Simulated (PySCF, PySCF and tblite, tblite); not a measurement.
# C₃H₁₀NPSi₂: a scan of pyramidal angle

How do energy and shieldings of C₃H₁₀NPSi₂ (`C[SiH2][Si@](C)(P)C#N`) change along pyramidal angle?

Programs: PySCF 2.14.0 with density-fitted response routines of our own, and tblite 0.8.0. All values are computed, except where a source is named. Atoms count from 0 throughout.

## Step 1: The starting structure

17 atoms, charge 0, multiplicity 1; geometry from: force field or distance geometry start.

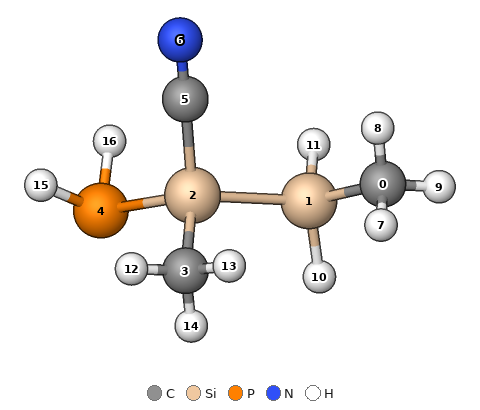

The starting geometry (carbon grey, silicon light orange, phosphorus orange, nitrogen blue, hydrogen white), atoms numbered.

## Step 2: GFN2-xTB relaxation, start minimum

What the job is given:

```
{"job": {"xc": "GFN2-xTB", "basis": "xTB", "kind": "relax"}, "charge": 0, "multiplicity": 1}
C     -2.216000    -1.277600    -0.280100
Si    -0.799400    -1.104100     0.866600
Si     0.656900     0.506900     0.092400
C      1.338000    -0.021100    -1.549400
P      2.350400     0.805200     1.515000
C     -0.340100     2.094800    -0.036900
N     -0.944900     3.082200    -0.120900
H     -1.890600    -1.550000    -1.281000
H     -2.781900    -0.342300    -0.358100
H     -2.922800    -2.047900     0.071900
H     -0.079300    -2.409700     0.969300
H     -1.276900    -0.754000     2.239500
H      2.016300     0.724800    -1.939400
H      0.548300    -0.184500    -2.280500
H      1.892300    -0.958400    -1.450100
H      2.825900     2.025200     0.978400
H      1.616800     1.422400     2.553400
```

On the command line:

```
> OMP_NUM_THREADS=1 python ens_run.py task.json out
```

This one command runs the whole study; its stages follow in the order run.

The program printed:

```text
step      E/eV     max force
  0    -553.28833    1.939
  1    -553.33030    4.659
  2    -553.39463    1.589
  3    -553.42648    0.432
  4    -553.43543    0.241
  5    -553.44880    0.493
  6    -553.45715    0.392
  7    -553.46225    0.159
  8    -553.46497    0.164
  9    -553.46764    0.221
 10    -553.47045    0.188
 11    -553.47331    0.135
 12    -553.47563    0.146
 13    -553.47737    0.127
 14    -553.47879    0.115
 15    -553.48020    0.098
 16    -553.48177    0.098
 17    -553.48362    0.154
 18    -553.48564    0.185
 19    -553.48740    0.137
 20    -553.48865    0.076
 21    -553.48965    0.086
 22    -553.49076    0.113
 23    -553.49191    0.099
 24    -553.49285    0.071
 25    -553.49354    0.064
 26    -553.49414    0.067
 27    -553.49476    0.081
 28    -553.49531    0.080
 29    -553.49568    0.050
 30    -553.49593    0.046
 31    -553.49616    0.048
 32    -553.49640    0.056
 33    -553.49660    0.051
 34    -553.49673    0.028
 35    -553.49679    0.019
 36    -553.49685    0.025
 37    -553.49692    0.026
 38    -553.49700    0.022
 39    -553.49706    0.023
 40    -553.49710    0.015
 41    -553.49714    0.020
 42    -553.49717    0.020
 43    -553.49722    0.028
 44    -553.49728    0.028
 45    -553.49735    0.020
 46    -553.49742    0.027
 47    -553.49751    0.031
 48    -553.49761    0.041
 49    -553.49769    0.031
 50    -553.49777    0.017
 51    -553.49786    0.035
 52    -553.49801    0.058
 53    -553.49823    0.082
 54    -553.49847    0.069
 55    -553.49864    0.034
 56    -553.49875    0.034
 57    -553.49887    0.049
 58    -553.49901    0.046
 59    -553.49912    0.025
 60    -553.49920    0.028
 61    -553.49929    0.037
 62    -553.49943    0.057
 63    -553.49959    0.057
 64    -553.49969    0.021
 65    -553.49973    0.022
 66    -553.49973    0.074
 67    -553.49976    0.024
 68    -553.49979    0.020
 69    -553.49985    0.063
 70    -553.49990    0.061
 71    -553.49994    0.036
 72    -553.49997    0.012
 73    -553.50000    0.036
 74    -553.50003    0.046
 75    -553.50006    0.034
 76    -553.50010    0.016
 77    -553.50015    0.034
 78    -553.50020    0.057
 79    -553.50026    0.050
 80    -553.50030    0.020
 81    -553.50033    0.014
 82    -553.50037    0.041
 83    -553.50043    0.055
 84    -553.50050    0.046
 85    -553.50056    0.023
 86    -553.50061    0.018
 87    -553.50064    0.032
 88    -553.50067    0.031
 89    -553.50071    0.032
 90    -553.50076    0.021
 91    -553.50082    0.022
 92    -553.50085    0.022
 93    -553.50087    0.014
 94    -553.50090    0.011
 95    -553.50093    0.023
 96    -553.50097    0.031
 97    -553.50101    0.027
 98    -553.50105    0.013
 99    -553.50108    0.011
100    -553.50110    0.014
101    -553.50113    0.013
102    -553.50116    0.011
103    -553.50118    0.010
104    -553.50119    0.009
105    -553.50120    0.010
106    -553.50122    0.011
107    -553.50124    0.012
108    -553.50126    0.011
109    -553.50128    0.010
110    -553.50130    0.012
111    -553.50132    0.018
112    -553.50134    0.012
113    -553.50137    0.010
114    -553.50137    0.007
115    -553.50138    0.006
116    -553.50139    0.007
117    -553.50141    0.009
118    -553.50143    0.011
119    -553.50145    0.014
120    -553.50148    0.012
121    -553.50151    0.015
122    -553.50154    0.020
123    -553.50158    0.019
124    -553.50159    0.030
125    -553.50164    0.019
126    -553.50167    0.013
127    -553.50171    0.015
128    -553.50174    0.015
129    -553.50176    0.010
130    -553.50177    0.007
131    -553.50177    0.007
132    -553.50178    0.009
133    -553.50178    0.007
134    -553.50179    0.005
135    -553.50179    0.006
136    -553.50180    0.009
137    -553.50180    0.011
138    -553.50182    0.011
139    -553.50183    0.010
140    -553.50185    0.009
141    -553.50187    0.012
142    -553.50190    0.017
143    -553.50191    0.026
144    -553.50194    0.013
145    -553.50196    0.009
146    -553.50200    0.017
147    -553.50202    0.017
148    -553.50206    0.018
149    -553.50208    0.013
150    -553.50209    0.031
151    -553.50210    0.011
152    -553.50211    0.007
153    -553.50213    0.007
154    -553.50214    0.011
155    -553.50216    0.013
156    -553.50217    0.011
157    -553.50218    0.011
158    -553.50220    0.014
159    -553.50222    0.021
160    -553.50224    0.014
161    -553.50225    0.036
162    -553.50228    0.017
163    -553.50231    0.011
164    -553.50236    0.016
165    -553.50240    0.049
166    -553.50251    0.034
167    -553.50265    0.032
168    -553.49742    0.432
169    -553.50285    0.032
170    -553.50294    0.020
171    -553.50305    0.100
172    -553.50321    0.019
173    -553.50330    0.029
174    -553.50322    0.142
175    -553.50352    0.030
176    -553.50362    0.033
177    -553.50284    0.234
178    -553.50392    0.021
179    -553.50409    0.025
180    -553.49962    0.438
181    -553.50433    0.019
182    -553.50452    0.021
183    -553.50036    0.455
184    -553.50485    0.019
185    -553.50513    0.021
186    -553.49940    0.517
187    -553.50548    0.021
188    -553.50578    0.027
189    -553.49842    0.568
190    -553.50614    0.028
191    -553.50644    0.035
192    -553.49805    0.599
193    -553.50683    0.038
194    -553.50714    0.045
195    -553.49837    0.615
196    -553.50759    0.047
197    -553.50795    0.055
198    -553.49919    0.622
199    -553.50849    0.056
200    -553.50890    0.063
201    -553.50049    0.621
202    -553.50955    0.062
203    -553.51003    0.070
204    -553.50206    0.620
205    -553.51081    0.067
206    -553.51134    0.076
207    -553.50532    0.575
208    -553.51228    0.072
209    -553.51287    0.082
210    -553.50987    0.479
211    -553.51399    0.080
212    -553.51459    0.091
213    -553.51392    0.371
214    -553.51596    0.093
215    -553.51654    0.096
216    -553.51703    0.296
217    -553.51845    0.129
218    -553.51902    0.142
219    -553.52006    0.186
220    -553.52080    0.033
221    -553.52128    0.032
222    -553.52164    0.122
223    -553.52209    0.037
224    -553.52232    0.038
225    -553.52289    0.056
226    -553.52327    0.038
227    -553.52371    0.044
228    -553.52412    0.041
229    -553.52447    0.031
230    -553.52469    0.027
231    -553.52490    0.038
232    -553.52511    0.037
233    -553.52532    0.034
234    -553.52552    0.026
235    -553.52563    0.044
236    -553.52583    0.030
237    -553.52597    0.027
238    -553.52649    0.056
239    -553.52666    0.031
240    -553.52677    0.025
241    -553.52708    0.022
242    -553.52729    0.028
243    -553.52761    0.025
244    -553.52775    0.022
245    -553.52785    0.022
246    -553.52793    0.021
247    -553.52804    0.027
248    -553.52816    0.025
249    -553.52827    0.020
250    -553.52837    0.031
251    -553.52846    0.025
252    -553.52856    0.039
253    -553.52870    0.028
254    -553.52883    0.019
255    -553.52888    0.017
256    -553.52894    0.019
257    -553.52900    0.024
258    -553.52907    0.025
259    -553.52916    0.033
260    -553.52925    0.032
261    -553.52931    0.025
262    -553.52936    0.019
263    -553.52940    0.017
264    -553.52944    0.021
265    -553.52949    0.023
266    -553.52954    0.022
267    -553.52959    0.021
268    -553.52964    0.023
269    -553.52970    0.027
270    -553.52978    0.029
271    -553.52984    0.029
272    -553.52990    0.025
273    -553.52995    0.023
274    -553.53003    0.023
275    -553.53011    0.024
276    -553.53016    0.020
277    -553.53019    0.013
278    -553.53021    0.014
279    -553.53023    0.017
280    -553.53025    0.016
281    -553.53027    0.013
282    -553.53029    0.034
283    -553.53030    0.044
284    -553.53032    0.013
285    -553.53035    0.021
286    -553.53037    0.031
287    -553.53039    0.020
288    -553.53040    0.008
289    -553.53041    0.014
290    -553.53043    0.016
291    -553.53044    0.010
292    -553.53044    0.008
293    -553.53045    0.009
294    -553.53046    0.014
295    -553.53046    0.011
296    -553.53047    0.005
297    -553.53047    0.005
298    -553.53048    0.006
299    -553.53048    0.008
300    -553.53049    0.004
301    -553.53049    0.005
302    -553.53049    0.007
303    -553.53050    0.006
304    -553.53050    0.005
305    -553.53050    0.004
306    -553.53051    0.005
307    -553.53051    0.005
308    -553.53051    0.004
309    -553.53051    0.004
310    -553.53052    0.004
311    -553.53052    0.004
312    -553.53052    0.005
313    -553.53052    0.005
314    -553.53052    0.003
```

Relaxing gained 0.242 eV and moved the atoms by 0.71 Å on average (rms).

## Step 3: Relaxed scan, pyramidal angle

What the job is given:

```
{"job": {"xc": "GFN2-xTB", "basis": "xTB", "coordinate": [["t", [16, 2, 15, 4], 0.3333333333333333], ["t", [2, 15, 16, 4], 0.3333333333333333], ["t", [15, 16, 2, 4], 0.3333333333333333]], "kind": "drive"}, "charge": 0, "multiplicity": 1}
C     -2.342438    -1.144620    -0.118621
Si    -0.792623    -1.000073     0.966105
Si     0.680947     0.557689     0.004374
C      1.546281    -0.029113    -1.597019
P      2.293490     1.478174     1.290929
C     -0.330198     2.048525    -0.531329
N     -0.997795     2.931767    -0.829048
H     -2.097905    -1.518212    -1.109176
H     -2.823614    -0.178414    -0.243756
H     -3.070005    -1.822829     0.317420
H     -0.150739    -2.320325     1.075019
H     -1.183149    -0.605070     2.327342
H      2.187146     0.748066    -2.006411
H      0.823360    -0.301158    -2.360481
H      2.167364    -0.899576    -1.402064
H      1.436635     1.794696     2.331374
H      2.646244     0.272502     1.875431
```

The program printed:

```text
point  coordinate     E/eV
  0     52.600     -553.53039
  1     60.400     -553.32609
```

## Step 4: Relaxed scan, pyramidal angle

job is that of step 3.

The program printed:

```text
point  coordinate     E/eV
  0     40.700     -553.30924
  1     22.000     -552.73421
  2      0.300     -552.39412
  3    -21.800     -552.67266
  4    -40.600     -553.24047
  5    -52.500     -553.45379
  6    -60.400     -553.27909
```

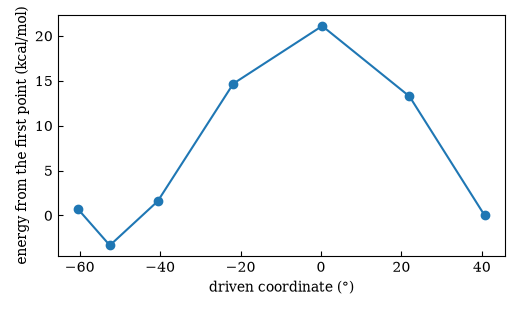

Energy along the scan.

## Step 5: Shieldings, coordinate held at -60.4: PBE0/pcSseg-1 in chloroform

What the job is given:

```
{"job": {"kind": "nmr", "xc": "PBE0", "basis": "pcSseg-1", "solvent": "chloroform", "every": 1, "pop": false}, "charge": 0, "multiplicity": 1}
C     -2.407662    -1.179416    -0.210405
Si    -0.899069    -1.135150     0.938041
Si     0.530634     0.580621     0.229539
C      1.588121     0.144935    -1.312654
P      1.872687     1.424866     1.898537
C     -0.477954     2.052385    -0.358229
N     -1.134992     2.925576    -0.704931
H     -2.121244    -1.401790    -1.234649
H     -2.924712    -0.223603    -0.215842
H     -3.120519    -1.937150     0.101031
H     -0.210700    -2.434791     0.876376
H     -1.346750    -0.948095     2.322702
H      2.209809     0.981404    -1.625638
H      0.959794    -0.129344    -2.156092
H      2.245958    -0.695749    -1.103716
H      2.686371     1.794023     0.836396
H      2.518717     0.208633     1.707952
```

The program printed:

```text
coarse grid: 15392 points
cycle   1  E = -1094.6972565175  dE =  2.921e-01  |g| = 5.167e-01  |ddm| = 3.696e+00
cycle   2  E = -1094.6151788130  dE =  8.208e-02  |g| = 7.857e-01  |ddm| = 9.728e-01
cycle   3  E = -1094.7572714797  dE = -1.421e-01  |g| = 1.909e-01  |ddm| = 6.057e-01
cycle   4  E = -1094.7650985498  dE = -7.827e-03  |g| = 3.504e-02  |ddm| = 1.291e-01
cycle   5  E = -1094.7653741673  dE = -2.756e-04  |g| = 7.964e-03  |ddm| = 3.448e-02
cycle   6  E = -1094.7653919642  dE = -1.780e-05  |g| = 1.447e-03  |ddm| = 1.060e-02
cycle   7  E = -1094.7653924027  dE = -4.385e-07  |g| = 3.510e-04  |ddm| = 2.433e-03
final grid: 134120 points
cycle   8  E = -1094.8042240166  dE = -2.603e-05  |g| = 6.925e-03  |ddm| = 2.574e-02
cycle   9  E = -1094.8042187751  dE =  5.241e-06  |g| = 8.204e-03  |ddm| = 1.310e-02
cycle  10  E = -1094.8042361709  dE = -1.740e-05  |g| = 7.225e-04  |ddm| = 7.198e-03
cycle  11  E = -1094.8042362448  dE = -7.381e-08  |g| = 4.527e-04  |ddm| = 7.018e-04
cycle  12  E = -1094.8042362883  dE = -4.358e-08  |g| = 8.085e-05  |ddm| = 3.028e-04
cycle  13  E = -1094.8042362898  dE = -1.478e-09  |g| = 1.518e-05  |ddm| = 8.086e-05
cycle  14  E = -1094.8042362899  dE = -5.662e-11  |g| = 3.827e-06  |ddm| = 2.153e-05
converged SCF energy = -1094.8042362899

GIAO shielding tensors (ppm)
atom      isotropic    diamagn.    paramagn.     s11        s22        s33       span
  0 C      196.966     253.512     -56.546    192.147    198.400    200.351      8.204
  1 Si     418.980     880.973    -461.993    395.767    406.276    454.896     59.129
  2 Si     382.603     881.603    -499.000    336.786    391.439    419.584     82.799
  3 C      181.542     254.918     -73.376    174.733    177.405    192.489     17.756
  4 P      643.295     966.892    -323.597    580.168    662.268    687.449    107.281
  5 C       54.893     264.848    -209.955    -64.440    -61.699    290.818    355.258
  6 N      -78.854     341.056    -419.910   -267.238   -254.267    284.941    552.179
  7 H       31.391      31.949      -0.559     26.439     29.489     38.243     11.804
  8 H       31.194      31.635      -0.442     26.020     29.657     37.904     11.883
  9 H       31.171      28.057       3.114     25.867     27.586     40.060     14.193
 10 H       27.770      30.013      -2.243     24.378     26.207     32.726      8.348
 11 H       27.726      29.706      -1.980     23.827     26.445     32.907      9.080
 12 H       30.858      30.383       0.475     26.485     28.495     37.595     11.110
 13 H       30.788      32.298      -1.509     25.688     28.613     38.064     12.375
 14 H       31.199      31.591      -0.392     27.293     28.286     38.019     10.727
 15 H       30.564      29.765       0.800     24.634     28.895     38.164     13.530
 16 H       31.282      30.382       0.900     26.111     29.062     38.673     12.562
```

Run time: 57 s. Hardware: 1 thread of Arm Neoverse N1, shared host; peak memory 1 GiB.

Key values: HOMO -7.87 eV, LUMO -0.67 eV; dipole 5.14 D.

Orbitals, density, ELF and potential are computed afterwards from the orbital file.

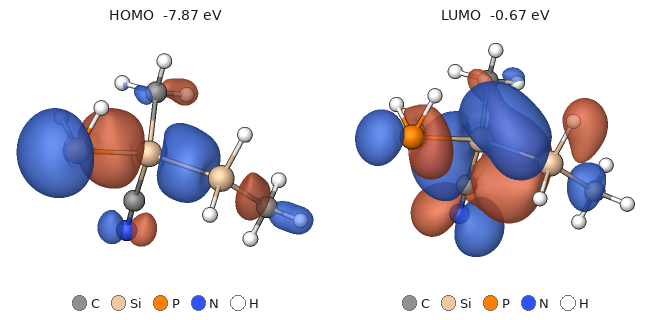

Frontier orbitals at PBE0/pcSseg-1; each surface holds 70 % of the orbital's density, blue and red mark the sign.

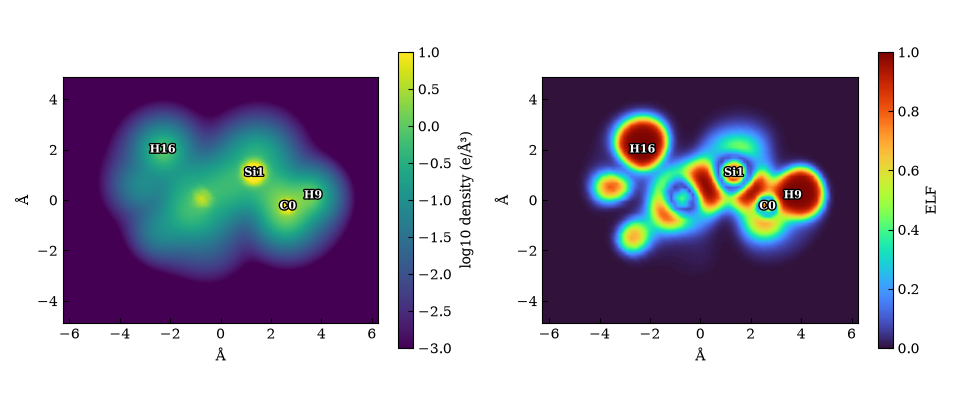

Density (left) and ELF (right) in a plane through or near 4 of the atoms.

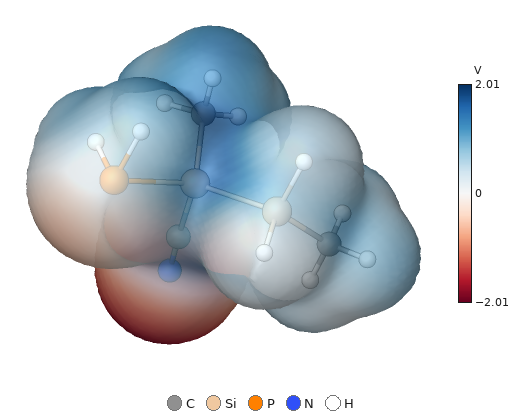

Electrostatic potential on the surface of density 0.002 e/bohr³; red is low, blue high. It runs from -2.01 V near N6 to 1.55 V near H16.

## Step 6: Shieldings, coordinate held at 0.3: PBE0/pcSseg-1 in chloroform

What the job is given:

```
{"job": {"kind": "nmr", "xc": "PBE0", "basis": "pcSseg-1", "solvent": "chloroform", "every": 1, "pop": false}, "charge": 0, "multiplicity": 1}
C     -2.450749    -1.187809    -0.220432
Si    -0.923177    -1.130742     0.908156
Si     0.576569     0.457724     0.043369
C      1.536814    -0.080219    -1.517510
P      2.048636     1.278406     1.464156
C     -0.325184     2.042035    -0.399634
N     -0.926750     2.985121    -0.646070
H     -2.193349    -1.513432    -1.224926
H     -2.913721    -0.207803    -0.303143
H     -3.200189    -1.874436     0.161664
H     -0.307411    -2.467080     0.945293
H     -1.343290    -0.806164     2.276619
H      2.145454     0.729881    -1.910778
H      0.859597    -0.404476    -2.302951
H      2.198949    -0.909711    -1.283257
H      1.966132     2.392961     2.212430
H      3.241233     0.731144     1.763851
```

The program printed:

```text
coarse grid: 15392 points
cycle   1  E = -1094.6606227415  dE =  3.942e-01  |g| = 5.242e-01  |ddm| = 3.749e+00
cycle   2  E = -1094.5759242521  dE =  8.470e-02  |g| = 8.004e-01  |ddm| = 1.014e+00
cycle   3  E = -1094.7229984658  dE = -1.471e-01  |g| = 1.986e-01  |ddm| = 6.296e-01
cycle   4  E = -1094.7314742643  dE = -8.476e-03  |g| = 3.511e-02  |ddm| = 1.347e-01
cycle   5  E = -1094.7317444336  dE = -2.702e-04  |g| = 9.102e-03  |ddm| = 3.464e-02
cycle   6  E = -1094.7317676885  dE = -2.325e-05  |g| = 1.554e-03  |ddm| = 1.217e-02
cycle   7  E = -1094.7317681526  dE = -4.641e-07  |g| = 3.565e-04  |ddm| = 2.701e-03
final grid: 134120 points
cycle   8  E = -1094.7709897629  dE = -2.436e-05  |g| = 6.900e-03  |ddm| = 2.212e-02
cycle   9  E = -1094.7709847450  dE =  5.018e-06  |g| = 8.138e-03  |ddm| = 1.316e-02
cycle  10  E = -1094.7710017363  dE = -1.699e-05  |g| = 8.036e-04  |ddm| = 7.140e-03
cycle  11  E = -1094.7710018363  dE = -1.000e-07  |g| = 4.659e-04  |ddm| = 7.817e-04
cycle  12  E = -1094.7710018825  dE = -4.620e-08  |g| = 7.920e-05  |ddm| = 3.172e-04
cycle  13  E = -1094.7710018840  dE = -1.429e-09  |g| = 1.504e-05  |ddm| = 8.766e-05
cycle  14  E = -1094.7710018840  dE = -5.821e-11  |g| = 3.191e-06  |ddm| = 2.239e-05
converged SCF energy = -1094.7710018840

GIAO shielding tensors (ppm)
atom      isotropic    diamagn.    paramagn.     s11        s22        s33       span
  0 C      196.107     253.643     -57.535    192.092    196.839    199.391      7.299
  1 Si     413.001     880.584    -467.583    379.245    406.808    452.950     73.705
  2 Si     392.305     879.281    -486.976    331.075    390.594    455.246    124.171
  3 C      182.814     254.066     -71.252    168.738    185.927    193.776     25.038
  4 P      639.054     970.492    -331.437    476.636    620.473    820.055    343.419
  5 C       58.422     264.674    -206.252    -58.286    -56.455    290.007    348.293
  6 N      -80.808     340.419    -421.227   -272.171   -254.498    284.247    556.418
  7 H       31.513      31.517      -0.004     26.633     29.561     38.344     11.711
  8 H       31.218      31.662      -0.445     26.242     29.765     37.647     11.405
  9 H       31.229      27.900       3.328     26.054     27.644     39.988     13.935
 10 H       27.673      29.863      -2.191     24.704     26.031     32.283      7.580
 11 H       27.641      29.704      -2.063     24.102     26.191     32.631      8.529
 12 H       30.680      29.194       1.486     26.220     28.073     37.746     11.526
 13 H       30.813      31.391      -0.578     25.856     28.540     38.044     12.188
 14 H       30.928      30.671       0.258     27.145     28.364     37.275     10.130
 15 H       29.897      30.375      -0.478     23.169     26.585     39.936     16.768
 16 H       30.340      30.628      -0.288     23.379     27.105     40.538     17.159
```

Wall time 43 s (1 thread of Arm Neoverse N1, shared host); peak memory 0.92 GiB.

In short: HOMO -5.99 eV, LUMO -0.94 eV; dipole 4.68 D.

[end of part 1 of 3]
